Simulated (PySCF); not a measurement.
CH₆O₄Si: geometry relaxation

System: CH₆O₄Si.
Method: PBE0-D3(BJ)/def2-SVP geometry optimisation, gas phase (PySCF 2.14.0).

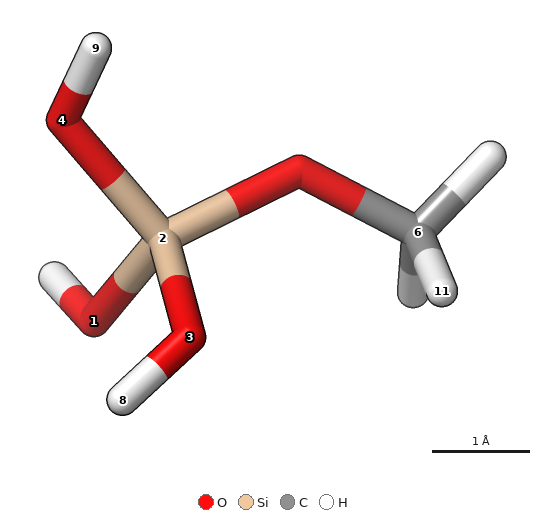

**Figure 1.** The starting structure (stick view, seen at a tilt; atoms are numbered from 1 in the order of the input).

**Input**
```
{"job": {"xc": "PBE0", "basis": "def2-SVP", "d3": "d3bj", "grid": 2, "kind": "geom", "shake": 0.01}, "charge": 0, "multiplicity": 1}
O      1.485328    -0.910648    -0.981905
Si     0.774192     0.088950     0.115688
O      0.651765     1.555892    -0.585732
O      1.744368     0.024697     1.444020
O     -0.708270    -0.329299     0.609246
C     -1.893172    -0.253773    -0.130227
H      1.814836    -1.729246    -0.697733
H      1.413854     1.875681    -1.114568
H      1.369481     0.388650     2.280342
H     -2.716157    -0.517290     0.548543
H     -2.044642     0.743409    -0.517439
H     -1.853093    -0.964609    -0.953233
```

The first line tells a small driver script what to run in PySCF; the rest is the geometry in Å.

Hardware: 1 CPU thread, shared host.

Launch command:
```bash
OMP_NUM_THREADS=1 python <driver script> task.json out
```

**Log**
```
step   0  E = -631.44536064  max force = 0.034438
step   1  E = -631.44922254  max force = 0.009446
step   2  E = -631.44943710  max force = 0.001568
step   3  E = -631.44946159  max force = 0.000709
step   4  E = -631.44949570  max force = 0.000775
step   5  E = -631.44950923  max force = 0.000839
step   6  E = -631.44953361  max force = 0.000943
step   7  E = -631.44954491  max force = 0.000595
step   8  E = -631.44955107  max force = 0.000349
optimisation converged
```

**Trajectory as extended XYZ (Å, eV, eV/Å), 9 frames, from step=0 to step=8**
```
12
Properties=species:S:1:pos:R:3:forces:R:3 step=0 energy=-17182.50346
O     1.4853   -0.9106   -0.9819   -0.8384   1.7709  -0.8430
Si    0.7742    0.0890    0.1157    0.9911  -0.3103   0.0983
O     0.6518    1.5559   -0.5857    0.6458   0.8635  -0.8004
O     1.7444    0.0247    1.4440   -0.3509   0.5011   1.1963
O    -0.7083   -0.3293    0.6092   -0.4346  -0.1535   0.3971
C    -1.8932   -0.2538   -0.1302    0.2632  -0.4450   0.6958
H     1.8148   -1.7292   -0.6977    0.7108  -1.7371   0.7152
H     1.4139    1.8757   -1.1146   -0.7981  -0.4193   0.5721
H     1.3695    0.3886    2.2803    0.4148  -0.4675  -1.0938
H    -2.7162   -0.5173    0.5485   -0.1696  -0.0016  -0.1428
H    -2.0446    0.7434   -0.5174   -0.2073   0.6907  -0.3360
H    -1.8531   -0.9646   -0.9532   -0.2267  -0.2920  -0.4588
12
Properties=species:S:1:pos:R:3:forces:R:3 step=1 energy=-17182.60855
O     1.4659   -0.9308   -0.9990    0.0780  -0.0946  -0.0049
Si    0.8021    0.0620    0.1331   -0.1740   0.1013  -0.0708
O     0.6416    1.5414   -0.5780   -0.2672  -0.1762   0.2955
O     1.7697    0.0171    1.4651    0.1757  -0.1775  -0.4857
O    -0.7078   -0.3666    0.6263    0.1042  -0.0166   0.0974
C    -1.8683   -0.2793   -0.1537   -0.0123   0.0579  -0.0945
H     1.8301   -1.7611   -0.6763   -0.0115   0.0670   0.0008
H     1.3612    1.8167   -1.1401    0.3064   0.1146  -0.2500
H     1.3672    0.3309    2.2690   -0.2168   0.1587   0.4538
H    -2.7371   -0.5258    0.4747   -0.0059  -0.0043   0.0097
H    -2.0100    0.7372   -0.5635    0.0173  -0.0487   0.0190
H    -1.8453   -0.9898   -1.0005    0.0061   0.0184   0.0298
12
Properties=species:S:1:pos:R:3:forces:R:3 step=2 energy=-17182.61439
O     1.4711   -0.9321   -1.0001    0.0066  -0.0194  -0.0308
Si    0.7964    0.0615    0.1265   -0.0362   0.0488  -0.0194
O     0.6394    1.5412   -0.5807    0.0360  -0.0038  -0.0143
O     1.7626    0.0138    1.4579   -0.0051   0.0239   0.0806
O    -0.7077   -0.3692    0.6294    0.0320  -0.0175   0.0511
C    -1.8679   -0.2779   -0.1513   -0.0281   0.0226  -0.0439
H     1.8427   -1.7544   -0.6686    0.0087   0.0174   0.0197
H     1.3648    1.8175   -1.1490   -0.0367  -0.0282   0.0224
H     1.3558    0.3239    2.2738    0.0230  -0.0373  -0.0697
H    -2.7379   -0.5223    0.4769    0.0019   0.0010  -0.0014
H    -2.0045    0.7378   -0.5604    0.0005  -0.0048   0.0011
H    -1.8454   -0.9880   -0.9972   -0.0027  -0.0026   0.0045
12
Properties=species:S:1:pos:R:3:forces:R:3 step=3 energy=-17182.61505
O     1.4732   -0.9315   -0.9991   -0.0088  -0.0077  -0.0280
Si    0.7947    0.0615    0.1265   -0.0072   0.0180  -0.0046
O     0.6352    1.5393   -0.5821    0.0205   0.0110  -0.0103
O     1.7628    0.0136    1.4570    0.0030   0.0153   0.0365
O    -0.7081   -0.3707    0.6316    0.0038  -0.0157   0.0246
C    -1.8676   -0.2763   -0.1517   -0.0176   0.0133  -0.0206
H     1.8520   -1.7480   -0.6618    0.0150   0.0045   0.0175
H     1.3587    1.8122   -1.1538   -0.0204  -0.0159   0.0071
H     1.3540    0.3173    2.2733    0.0055  -0.0207  -0.0248
H    -2.7391   -0.5182    0.4753    0.0024   0.0013   0.0005
H    -2.0008    0.7396   -0.5610    0.0027   0.0004  -0.0006
H    -1.8459   -0.9869   -0.9970    0.0011  -0.0038   0.0027
12
Properties=species:S:1:pos:R:3:forces:R:3 step=4 energy=-17182.61598
O     1.4785   -0.9305   -0.9969   -0.0302   0.0031  -0.0006
Si    0.7909    0.0606    0.1267    0.0399  -0.0309   0.0238
O     0.6242    1.5342   -0.5868   -0.0013   0.0270   0.0041
O     1.7618    0.0140    1.4565   -0.0007   0.0104  -0.0303
O    -0.7096   -0.3755    0.6365   -0.0248  -0.0059  -0.0269
C    -1.8667   -0.2718   -0.1526    0.0082  -0.0038   0.0228
H     1.8816   -1.7288   -0.6442    0.0184  -0.0063   0.0024
H     1.3407    1.7979   -1.1703    0.0049   0.0040  -0.0169
H     1.3458    0.2971    2.2753   -0.0144  -0.0006   0.0274
H    -2.7420   -0.5044    0.4722   -0.0009   0.0022   0.0012
H    -1.9882    0.7444   -0.5641    0.0009   0.0035  -0.0051
H    -1.8478   -0.9853   -0.9952    0.0001  -0.0026  -0.0018
12
Properties=species:S:1:pos:R:3:forces:R:3 step=5 energy=-17182.61635
O     1.4813   -0.9305   -0.9956   -0.0267   0.0009   0.0135
Si    0.7902    0.0602    0.1269    0.0342  -0.0301   0.0205
O     0.6211    1.5327   -0.5888   -0.0008   0.0196   0.0093
O     1.7601    0.0152    1.4577   -0.0027   0.0105  -0.0338
O    -0.7101   -0.3776    0.6371   -0.0243   0.0001  -0.0432
C    -1.8668   -0.2700   -0.1530    0.0151  -0.0075   0.0327
H     1.8992   -1.7187   -0.6370    0.0133  -0.0028  -0.0056
H     1.3331    1.7917   -1.1799    0.0059   0.0051  -0.0167
H     1.3384    0.2859    2.2778   -0.0139   0.0011   0.0283
H    -2.7433   -0.4955    0.4727   -0.0015   0.0026   0.0006
H    -1.9822    0.7454   -0.5681    0.0010   0.0024  -0.0046
H    -1.8516   -0.9869   -0.9928    0.0004  -0.0018  -0.0012
12
Properties=species:S:1:pos:R:3:forces:R:3 step=6 energy=-17182.61701
O     1.4875   -0.9305   -0.9921   -0.0071  -0.0037   0.0295
Si    0.7903    0.0597    0.1273   -0.0007  -0.0103   0.0031
O     0.6187    1.5312   -0.5921    0.0035  -0.0029   0.0154
O     1.7544    0.0190    1.4621   -0.0014   0.0082  -0.0165
O    -0.7108   -0.3807    0.6352   -0.0039   0.0071  -0.0485
C    -1.8679   -0.2672   -0.1537    0.0180  -0.0086   0.0318
H     1.9378   -1.6973   -0.6253   -0.0012   0.0047  -0.0153
H     1.3203    1.7800   -1.2000    0.0031   0.0026  -0.0096
H     1.3192    0.2613    2.2845   -0.0060   0.0009   0.0135
H    -2.7458   -0.4738    0.4766   -0.0029   0.0029  -0.0004
H    -1.9707    0.7446   -0.5808   -0.0003   0.0003  -0.0031
H    -1.8636   -0.9945   -0.9846   -0.0011  -0.0012   0.0000
12
Properties=species:S:1:pos:R:3:forces:R:3 step=7 energy=-17182.61732
O     1.4911   -0.9298   -0.9900    0.0060  -0.0030   0.0209
Si    0.7913    0.0604    0.1275   -0.0198   0.0051  -0.0047
O     0.6211    1.5321   -0.5925    0.0054  -0.0105   0.0104
O     1.7504    0.0219    1.4655    0.0008   0.0041   0.0011
O    -0.7107   -0.3809    0.6316    0.0082   0.0038  -0.0306
C    -1.8692   -0.2670   -0.1541    0.0098  -0.0037   0.0173
H     1.9559   -1.6877   -0.6229   -0.0068   0.0045  -0.0114
H     1.3175    1.7758   -1.2085   -0.0009  -0.0008  -0.0026
H     1.3079    0.2497    2.2884    0.0003  -0.0002   0.0001
H    -2.7467   -0.4610    0.4809   -0.0019   0.0026  -0.0006
H    -1.9665    0.7411   -0.5911    0.0000  -0.0009  -0.0015
H    -1.8728   -1.0026   -0.9778   -0.0010  -0.0010   0.0016
12
Properties=species:S:1:pos:R:3:forces:R:3 step=8 energy=-17182.61749
O     1.4937   -0.9282   -0.9889    0.0103   0.0010   0.0045
Si    0.7923    0.0616    0.1275   -0.0180   0.0101  -0.0037
O     0.6244    1.5339   -0.5915    0.0032  -0.0074   0.0023
O     1.7479    0.0238    1.4679    0.0017   0.0000   0.0078
O    -0.7103   -0.3803    0.6280    0.0110  -0.0036  -0.0060
C    -1.8702   -0.2681   -0.1543   -0.0011   0.0022   0.0010
H     1.9627   -1.6843   -0.6241   -0.0063   0.0003  -0.0026
H     1.3184    1.7751   -1.2113   -0.0022  -0.0023   0.0007
H     1.3015    0.2449    2.2906    0.0023  -0.0001  -0.0051
H    -2.7469   -0.4526    0.4847   -0.0005   0.0020   0.0000
H    -1.9647    0.7367   -0.5999    0.0004  -0.0013  -0.0009
H    -1.8797   -1.0106   -0.9717   -0.0008  -0.0012   0.0021
```

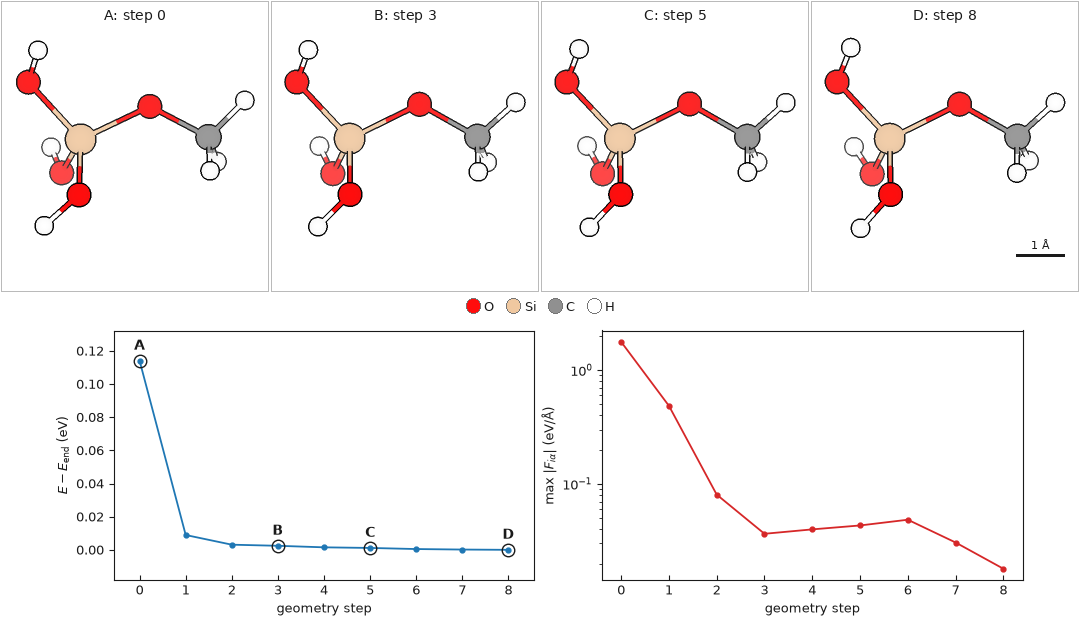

**Figure 2.** Frames of the relaxation (ball-and-stick view, seen on its broad side) above the curves, on which the letters mark them (steps are counted from 0).

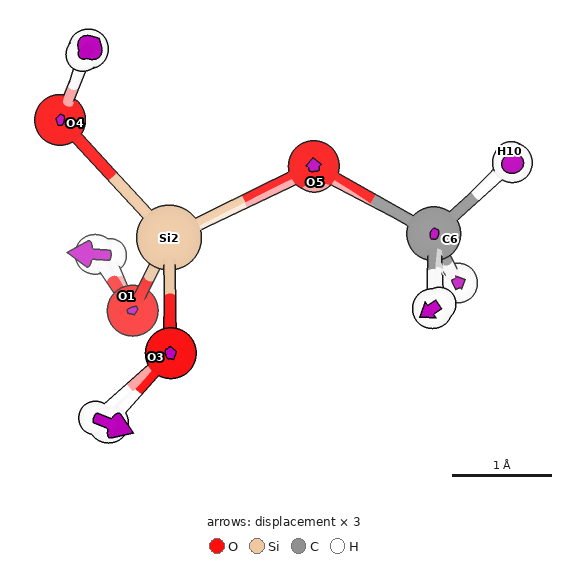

**Figure 3.** Start (faint) and end (solid) with the displacements as pink arrows, magnified 3 times (ball-and-stick view, seen on its broad side). The two geometries are laid on each other by the best rigid fit. Over 8 geometry steps the energy falls by 0.114 eV. The largest force component goes from 1.8 to 0.018 eV/Å. The largest moves after the best rigid fit, 0.16 Å, are those of H7 and H8. Largest moves by element: H 0.16 Å, O 0.05 Å, C 0.03 Å, Si 0.02 Å. Among the contacts that change: O1–H7 0.927 → 0.962 Å, Si2–O5 1.617 → 1.644 Å, O4–H9 0.986 → 0.962 Å, C6–H11 1.080 → 1.103 Å. Among the angles that change: Si2–O1–H7 119.0° → 115.0°, Si2–O5–C6 126.9° → 124.3°, Si2–O3–H8 117.8° → 115.6°. (Atoms are counted from 1 in the order of the input.)

**Results in brief**

```json
{"quantity": "outcome", "value": "converged"}
{"quantity": "total energy", "value": "−631.449551 hartree"}
{"quantity": "dipole moment", "value": "0.32 D"}
{"quantity": "point group", "value": "C1"}
{"quantity": "wall time", "value": "58 s"}
{"quantity": "peak memory", "value": "0.63 GiB"}
```

Hardware: one thread of Intel Xeon Platinum 8488C. The machine was shared with other jobs.
